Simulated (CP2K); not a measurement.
# Inner-shell spectrum of formamidine

Aim: the absorption lines of gas-phase formamidine (C K and N K edges), atom by atom, and how they depend on functional, basis and the core-level correction.

Program: CP2K 2026.2. Level of theory: linear-response TDDFT with core-valence separation, all-electron GAPW. Results are calculated unless marked as measured.

## 1. The structure

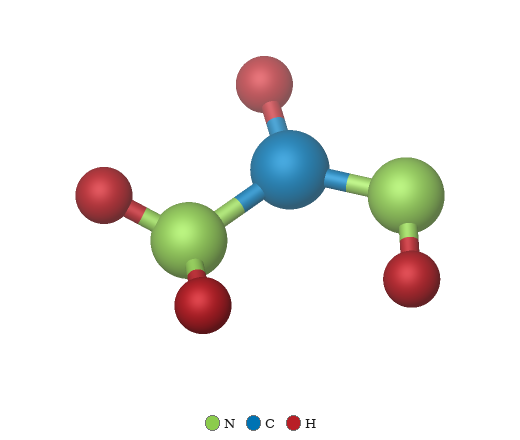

The starting structure, seen from a free direction (nitrogen green, carbon blue, hydrogen red).

Bond lengths: N1–C2 1.351 Å, C2–N3 1.281 Å, N1–H4 1.012 Å, N1–H5 1.014 Å, C2–H6 1.103 Å, N3–H7 1.022 Å. Angles: N1–C2–N3 125.3°, N1–C2–H6 113.8°, N3–C2–H6 120.9°, C2–N1–H4 117.3°, C2–N1–H5 116.9°, H4–N1–H5 113.8°, C2–N3–H7 110.0°.

## 2. Relaxing the start structure

The start structure is a rough guess, built from the bonding pattern.

File run.inp:

```
&GLOBAL
  PROJECT mol
  RUN_TYPE GEO_OPT
  PRINT_LEVEL LOW
  PREFERRED_DIAG_LIBRARY SCALAPACK
&END GLOBAL
&MOTION
  &GEO_OPT
    OPTIMIZER BFGS
    MAX_ITER 60
    MAX_FORCE 6.0E-4
    MAX_DR 6.0E-3
    RMS_DR 3.0E-3
  &END GEO_OPT
&END MOTION
&FORCE_EVAL
  &DFT
    BASIS_SET_FILE_NAME BASIS_MOLOPT_UZH
    POTENTIAL_FILE_NAME POTENTIAL_UZH
    CHARGE 0
    &MGRID
      CUTOFF 320
      REL_CUTOFF 40
    &END MGRID
    &SCF
      EPS_SCF 1.0E-6
      MAX_SCF 60
    &END SCF
    &XC
      &XC_FUNCTIONAL PBE
      &END XC_FUNCTIONAL
    &END XC
  &END DFT
  &SUBSYS
    &CELL
      ABC 10 10 10
      PERIODIC XYZ
    &END CELL
    &TOPOLOGY
      &CENTER_COORDINATES
      &END CENTER_COORDINATES
    &END TOPOLOGY
    &COORD
      N     0.145300    0.731500   -0.469700
      C    -0.084700   -0.564900   -0.166700
      N    -0.517200   -0.995800    0.959000
      H     0.211200    1.383700    0.301300
      H     0.802000    0.917400   -1.219800
      H     0.127900   -1.260400   -0.996300
      H    -0.684400   -0.211500    1.592100
    &END COORD
    &KIND N
      BASIS_SET TZV2P-MOLOPT-PBE-GTH-q5
      POTENTIAL GTH-PBE-q5
    &END KIND
    &KIND C
      BASIS_SET TZV2P-MOLOPT-PBE-GTH-q4
      POTENTIAL GTH-PBE-q4
    &END KIND
    &KIND H
      BASIS_SET TZV2P-MOLOPT-PBE-GTH-q1
      POTENTIAL GTH-PBE-q1
    &END KIND
  &END SUBSYS
&END FORCE_EVAL
```

Launch:

```sh
$ OMP_NUM_THREADS=2 cp2k.psmp -i run.inp -o run.out
```

Numbers of over 12 decimals in the logs are rounded to 6 here.

The program printed:

```text
 [... set-up and first SCF ...]
    15 DIIS/Diag.  0.83E-06    0.3     0.00000056       -27.9496882199 -1.04E-12
  *** SCF run converged in    15 steps ***
  Electronic density on regular grids:        -18.0000000000       -0.0000000000
  Core density on regular grids:               17.9999999990       -0.0000000010
  Total charge density on r-space grids:       -0.0000000010
  Total charge density g-space grids:          -0.0000000010
  Overlap energy of the core charge distribution:               9.00876e-07
[...]
Total charge density on r-space grids:        0.0000000002
  Total charge density g-space grids:           0.0000000002
  Overlap energy of the core charge distribution:               8.4483e-07
  Self energy of the core charge distribution:                -68.651952
  Core Hamiltonian energy:                                     20.809688
  Hartree energy:                                              28.114204
  Exchange-correlation energy:                                 -8.224204
  Total energy:                                               -27.952263
 ENERGY| Total FORCE_EVAL ( QS ) energy [hartree]            -27.952263
```

Elapsed: 44 s, on 2 threads of Arm Neoverse V2, shared host; peak memory 0.58 GiB; 80 s of CPU time.

The optimisation converged. Bond lengths (Å): N1–C2 1.380, C2–N3 1.284, N–H 1.014 to 1.031, C–H 1.098.

## 3. C K edge, PBEh(45%), aug-cc-pVTZ

One atom of each bonding pattern is excited: C2 (bonded to 2 N and H).

File run.inp:

```
&GLOBAL
  PROJECT mol
  RUN_TYPE ENERGY
  PRINT_LEVEL LOW
  PREFERRED_DIAG_LIBRARY SCALAPACK
&END GLOBAL
&FORCE_EVAL
  &DFT
    BASIS_SET_FILE_NAME EMSL_BASIS_SETS
    POTENTIAL_FILE_NAME POTENTIAL
    AUTO_BASIS RI_XAS MEDIUM
    CHARGE 0
    &MGRID
      CUTOFF 300
      REL_CUTOFF 50
      NGRIDS 5
    &END MGRID
    &QS
      METHOD GAPW
    &END QS
    &POISSON
      PERIODIC NONE
      PSOLVER WAVELET
    &END POISSON
    &SCF
      SCF_GUESS ATOMIC
      EPS_SCF 1.0E-07
      MAX_SCF 60
    &END SCF
    &XC
      &XC_FUNCTIONAL
        &HYB_GGA_XC_PBEH
          _BETA 0.45
        &END HYB_GGA_XC_PBEH
      &END XC_FUNCTIONAL
      &HF
        FRACTION 0.45
        &MEMORY
          MAX_MEMORY 3600
        &END MEMORY
      &END HF
    &END XC
    &XAS_TDP
      &DONOR_STATES
        DEFINE_EXCITED BY_INDEX
        ATOM_LIST 2
        STATE_TYPES 1s
        N_SEARCH 3
        LOCALIZE
      &END DONOR_STATES
      TAMM_DANCOFF T
      N_EXCITED 30
      GRID C 150 200
      &KERNEL
        RI_REGION 3
        &XC_FUNCTIONAL
          &HYB_GGA_XC_PBEH
            _BETA 0.45
          &END HYB_GGA_XC_PBEH
        &END XC_FUNCTIONAL
        &EXACT_EXCHANGE
          FRACTION 0.45
        &END EXACT_EXCHANGE
      &END KERNEL
    &END XAS_TDP
    &LOCALIZE
    &END LOCALIZE
  &END DFT
  &SUBSYS
    &CELL
      ABC 11 11 11
      PERIODIC NONE
    &END CELL
    &TOPOLOGY
      &CENTER_COORDINATES
      &END CENTER_COORDINATES
    &END TOPOLOGY
    &COORD
      N     0.194460    0.756579   -0.467851
      C    -0.073083   -0.559725   -0.149714
      N    -0.560141   -1.042333    0.935722
      H     0.217474    1.442410    0.281069
      H     0.803852    0.952319   -1.254559
      H     0.134795   -1.248347   -0.979453
      H    -0.717358   -0.300904    1.634787
    &END COORD
    &KIND N
      BASIS_SET aug-cc-pVTZ
      POTENTIAL ALL
    &END KIND
    &KIND C
      BASIS_SET aug-cc-pVTZ
      POTENTIAL ALL
    &END KIND
    &KIND H
      BASIS_SET aug-cc-pVTZ
      POTENTIAL ALL
    &END KIND
  &END SUBSYS
&END FORCE_EVAL
```

The program printed:

```text
[banner, memory and clock lines left out]
 [... set-up lines ...]
 [... banner ...]
 TOTAL NUMBERS AND MAXIMUM NUMBERS
  Total number of            - Atomic kinds:                                   3
                             - Atoms:                                          7
                             - Shell sets:                                    75
                             - Shells:                                        78
                             - Primitive Cartesian functions:                110
                             - Cartesian basis functions:                    265
                             - Spherical basis functions:                    230
  Maximum angular momentum of the orbital basis functions:                     3
 SCF PARAMETERS         Density guess:                                    ATOMIC
                        max_scf:                                              60
                        max_scf_history:                                       0
                        max_diis:                                              4
                        eps_scf:                                        1.00E-07
                        eps_scf_history:                                0.00E+00
                        eps_diis:                                       1.00E-01
                        eps_eigval:                                     1.00E-05
                        level_shift [a.u.]:                             0.000000
                        Mixing method:                           DIRECT_P_MIXING
                        No outer SCF
 Extrapolation method: initial_guess
 Number of electrons:                                                         24
 Number of occupied orbitals:                                                 12
 Number of molecular orbitals:                                                12
 Number of orbital functions:                                                230
 Number of independent orbital functions:                                    230
 SCF WAVEFUNCTION OPTIMIZATION
  Step     Update method      Time    Convergence         Total energy    Change
     1 P_Mix/Diag. 0.40E+00   14.8     0.20058411      -150.5016142917 -1.51E+02
     2 P_Mix/Diag. 0.40E+00    2.4     0.12219261      -150.1535992656  3.48E-01
     3 P_Mix/Diag. 0.40E+00    2.4     0.08577276      -150.0095025496  1.44E-01
     4 DIIS/Diag.  0.11E-01    2.4     0.05921175      -149.9486466937  6.09E-02
     5 DIIS/Diag.  0.14E-01    2.4     0.00638185      -149.8950653212  5.36E-02
     6 DIIS/Diag.  0.26E-01    2.4     0.01168915      -149.8940967698  9.69E-04
     7 DIIS/Diag.  0.70E-02    2.4     0.00182089      -149.8954618067 -1.37E-03
     8 DIIS/Diag.  0.11E-02    2.4     0.00061066      -149.8955071985 -4.54E-05
     9 DIIS/Diag.  0.18E-03    2.4     0.00003791      -149.8955098344 -2.64E-06
    10 DIIS/Diag.  0.74E-04    2.4     0.00001704      -149.8955098591 -2.47E-08
    11 DIIS/Diag.  0.44E-04    2.4     0.00000869      -149.8955098635 -4.46E-09
    12 DIIS/Diag.  0.16E-04    2.4     0.00000416      -149.8955098643 -8.18E-10
    13 DIIS/Diag.  0.86E-05    2.4     0.00000138      -149.8955098644 -1.15E-10
    14 DIIS/Diag.  0.22E-05    2.4     0.00000038      -149.8955098645 -3.43E-11
    15 DIIS/Diag.  0.98E-06    2.4     0.00000018      -149.8955098645 -2.87E-12
    16 DIIS/Diag.  0.32E-06    2.4     0.00000007      -149.8955098645 -1.71E-13
  *** SCF run converged in    16 steps ***
  Electronic density on regular grids:        -18.1722951471        5.8277048529
  Core density on regular grids:               24.0000000000       -0.0000000000
  Hard and soft densities (Lebedev):         -148.2407803739     -142.4130775032
  Total Rho_soft + Rho1_hard - Rho1_soft      -23.9999980178
  Total charge density (r-space):               0.0000019822
  Total Rho_soft + Rho0_soft (g-space):         0.0000019348
  Overlap energy of the core charge distribution:               2.79929e-06
  Self energy of the core charge distribution:               -130.353796
  Core Hamiltonian energy:                                    -20.082849
  Hartree energy:                                              46.286855
  Exchange-correlation energy:                                 -4.885393
  Hartree-Fock Exchange energy:                                -8.898959
  GAPW| Exc from hard and soft atomic rho1:                    -6.755565
  GAPW| local Eh = 1 center integrals:                        -25.205806
  Total energy:                                              -149.895510
  !===========================================================================!
  !                              XAS TDP                                      !
  !    Starting TDDFPT driven X-rays absorption spectroscopy calculations     !
  !===========================================================================!
  # Create and initialize the XAS_TDP environment
 LOCALIZE| The spread relative to a set of orbitals is computed
 LOCALIZE| Orbitals to be localized: Those with index between          1 and        3
 LOCALIZE| Spread defined by the Berry phase operator
 LOCALIZE| Optimal unitary transformation generated by Jacobi algorithm
  XAS_TDP| Reference calculation: Restricted Closed-Shell Kohn-Sham
  XAS_TDP| Tamm-Dancoff Approximation (TDA): On
  XAS_TDP| Transition Dipole Representation: VELOCITY
  XAS_TDP| EPS_PGF_XAS: 1.0E-05 (= EPS_PGF_ORB)
  XAS_TDP| EPS_FILTER: 1.0E-10
  XAS_TDP| Radial Grid(s) Info: Kind,  na,  nr
                                   C, 150, 200
  XAS_TDP| RI Region's Radius:  3.00 Ang
  XAS_TDP| XC Kernel Functional(s) used for the kernel:
 [... set-up lines ...]
  XAS_TDP| Exact Exchange Kernel: Yes
  EXACT_EXCHANGE| Scale: 0.450
  EXACT_EXCHANGE| Potential : Coulomb
  EXACT_EXCHANGE| EPS_SCREENING: 1.0E-08
  XAS_TDP| Overlap matrix occupation:  1.00
  # Localizing core orbitals for better identification
    Spread Functional     sum_in -w_i ln(|z_in|^2)    sum_in w_i(1-|z_in|^2)
                          sum_in w_i(1-|z_in|^2)/n
    Initial Spread (Berry) :                 0.2405043751        0.2402033115
                                             0.0800677705
    Localization by iterative Jacobi rotation
    Localization  for spin   1 converged in      1 iterations
    Spread Functional     sum_in -w_i ln(|z_in|^2)    sum_in w_i(1-|z_in|^2)
                          sum_in w_i(1-|z_in|^2)/n
    Total Spread (Berry) :                   0.2405035834        0.2402025217
                                             0.0800675072
  # Diagonalize localized MOs wrt the KS matrix in the subspace of each excited
    atom for better donor state identification.
  # Assign the relevant subset of the    3  lowest energy MOs to excited atoms
                    Associated    Associated        Distance to   MO spread (Ang^2)
  Spin  MO index    atom index     atom kind    MO center (Ang)   -w_i ln(|z_ij|^2)
     1         3             2             C          7.783E-05           2.760E-02
  # Integrating the xc kernel on the atomic grids ...
      Excited atom, natoms in RI_REGION:
                 2                    7
  # Computing the RI 3-center Coulomb integrals ...
  # Computing the RI 3-center Exchange integrals for batch    1(/   1) of 1 atoms of kind: C
  # Start of calculations for donor state of type 1s for atom   2 of kind C
    The following localized MO(s) have been associated with the donor state(s)
    based on the overlap with the components of a minimal STO basis:
                                             Spin   MO index     overlap(sum)
                                                1          3          1.00732
    The next best overlap for spin 1 is 0.00000 for MO with index    1
    Mulliken population analysis retricted to the associated MO(s) yields:
                                                  Spin  MO index     charge
                                                     1         3      1.009
    Calculations done:
    First singlet XAS excitation energy (eV):                282.436017
  !===========================================================================!
  !     End of TDDFPT driven X-rays absorption spectroscopy calculations      !
  !===========================================================================!
 ENERGY| Total FORCE_EVAL ( QS ) energy [hartree]           -149.895510
```

Wall time 57 s (2 threads); peak memory 2.8 GiB; 1.8 min of CPU time.

230 basis functions. The leading line of an atom is its first one with 35 % of the strongest within 2.5 eV of its lowest line over the strength cut. The first lines with a strength over 0.0015, states within 0.01 eV together:

```tsv
atom	energy (eV)	states	strength, one atom
C2 (bonded to 2 N and H)	282.44	1	0.0698
	285.47	1	0.0122
	286.03	1	0.0043
	286.69	1	0.0031
	287.22	1	0.0023
	287.55	1	0.0026
	287.86	1	0.0017
```

On this uncorrected scale the thresholds (GW2X ionisation energy less its shift, from the run below) lie at C2 287.8 eV; lines above them are discretised continuum.

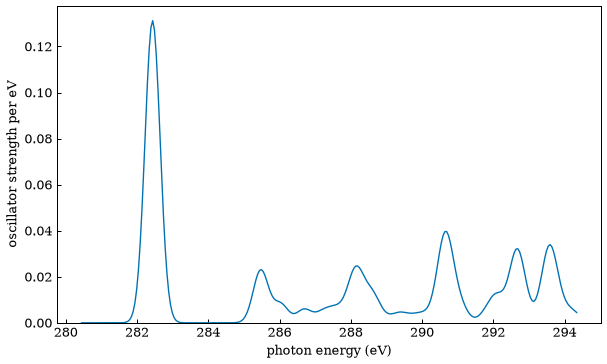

The C K spectrum of all atoms, Gaussian full width 0.5 eV.

## 4. GW2X correction, C K edge

Changed: GW2X switched on. The orbitals of the earlier run with this functional and basis are copied in, so most of the SCF is skipped.

run.inp: that of step 3 with these lines changed.

```diff
@@ -25,3 +25,3 @@
     &SCF
-      SCF_GUESS ATOMIC
+      SCF_GUESS RESTART
       EPS_SCF 1.0E-07
@@ -64,2 +64,4 @@
       &END KERNEL
+      &GW2X
+      &END GW2X
     &END XAS_TDP
```

The program printed:

```text
 [... SCF ...]
 Total energy:                                              -149.895510
 [...]
  # Start of calculations for donor state of type 1s for atom   2 of kind C
    The following localized MO(s) have been associated with the donor state(s)
    based on the overlap with the components of a minimal STO basis:
                                             Spin   MO index     overlap(sum)
                                                1          3          1.00732
    The next best overlap for spin 1 is 0.00000 for MO with index    1
    Mulliken population analysis retricted to the associated MO(s) yields:
                                                  Spin  MO index     charge
                                                     1         3      1.009
    - GW2X correction for donor MO with spin  1 and MO index    3:
                             iteration                convergence (eV)
                                     1                       12.174043
                                     2                        1.651838
                                     3                        0.013344
                                     4                        0.000001
      Final GW2X shift for this donor MO (eV):   5.240822
    Calculations done:
    First singlet XAS excitation energy (eV):                287.676843
    Ionization potentials for XPS (GW2X):                    293.003435
  !===========================================================================!
  !     End of TDDFPT driven X-rays absorption spectroscopy calculations      !
  !===========================================================================!
 ENERGY| Total FORCE_EVAL ( QS ) energy [hartree]           -149.131058
```

It took 23 s on 2 threads; peak memory 3 GiB; 42 s of CPU time.

The closing ENERGY line (-149.131 Ha) differs from the SCF total energy (-149.896 Ha); it is printed after the GW2X step and isn't used here.

Against PBEh(45%) in aug-cc-pVTZ, the leading line moves by +5.24 eV, to 287.68 eV.

```tsv
atom	GW2X shift (eV)	core ionisation energy (eV)	leading line (eV)	term value (eV)
C2	5.24	293.00	287.68	5.32
```

## 5. N K edge, PBEh(45%), aug-cc-pVTZ

One atom of each bonding pattern is excited: N1 (bonded to C and 2 H) and N3 (bonded to C and H).

run.inp: that of step 4 with these lines changed.

```diff
@@ -45,4 +45,4 @@
         DEFINE_EXCITED BY_INDEX
-        ATOM_LIST 2
-        STATE_TYPES 1s
+        ATOM_LIST 1 3
+        STATE_TYPES 1s 1s
         N_SEARCH 3
@@ -52,3 +52,3 @@
       N_EXCITED 30
-      GRID C 150 200
+      GRID N 150 200
       &KERNEL
@@ -64,4 +64,2 @@
       &END KERNEL
-      &GW2X
-      &END GW2X
     &END XAS_TDP
```

The program printed:

```text
 [... SCF ...]
 Total energy:                                              -149.895510
 [...]
  # Start of calculations for donor state of type 1s for atom   1 of kind N
    The following localized MO(s) have been associated with the donor state(s)
    based on the overlap with the components of a minimal STO basis:
                                             Spin   MO index     overlap(sum)
                                                1          1          1.00268
[...]
Mulliken population analysis retricted to the associated MO(s) yields:
                                                  Spin  MO index     charge
                                                     1         2      1.005
    Calculations done:
    First singlet XAS excitation energy (eV):                394.738572
  !===========================================================================!
  !     End of TDDFPT driven X-rays absorption spectroscopy calculations      !
  !===========================================================================!
 ENERGY| Total FORCE_EVAL ( QS ) energy [hartree]           -149.895510
```

Elapsed: 25 s, on 2 threads; peak memory 2.7 GiB; 46 s of CPU time.

230 basis functions. The leading line of an atom is its first one with 35 % of the strongest within 2.5 eV of its lowest line over the strength cut. The first lines with a strength over 0.0015, states within 0.01 eV together:

```tsv
atom	energy (eV)	states	strength, one atom
N1 (bonded to C and 2 H)	397.82	1	0.0088
	398.07	1	0.0175
	398.56	1	0.0254
	400.14	1	0.0063
	400.50	1	0.0060
	400.67	1	0.0052
	401.11	1	0.0021
N3 (bonded to C and H)	394.74	1	0.0442
	396.94	1	0.0150
	397.83	1	0.0019
	398.93	1	0.0019
	399.10	1	0.0052
	399.22	1	0.0071
	399.84	1	0.0025
```

On this uncorrected scale the thresholds (GW2X ionisation energy less its shift, from the run below) lie at N1 400.9 and N3 399.2 eV; lines above them are discretised continuum.

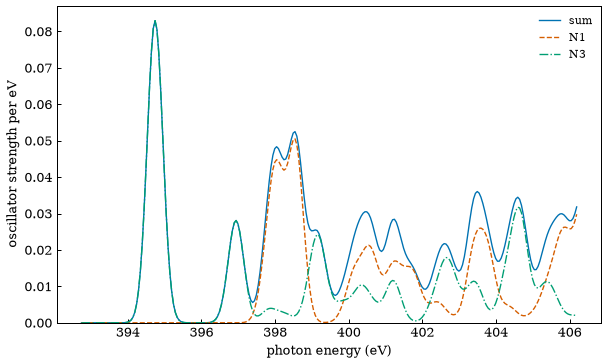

The N K spectrum of all atoms, Gaussian full width 0.5 eV.

[end of part 1 of 3]

[Banner, clock and machine lines of the logs are left out without a mark of their own.]

[Logs are printed without paths, hosts, clocks, repeated set-up lines and the standing remarks that a program may print on its own settings, such as how far it seeks lower states.]

[Hosts, paths, dates, database ids (printed as entryN), source tags and the programs' standing remarks are cut or masked in the printed files.]
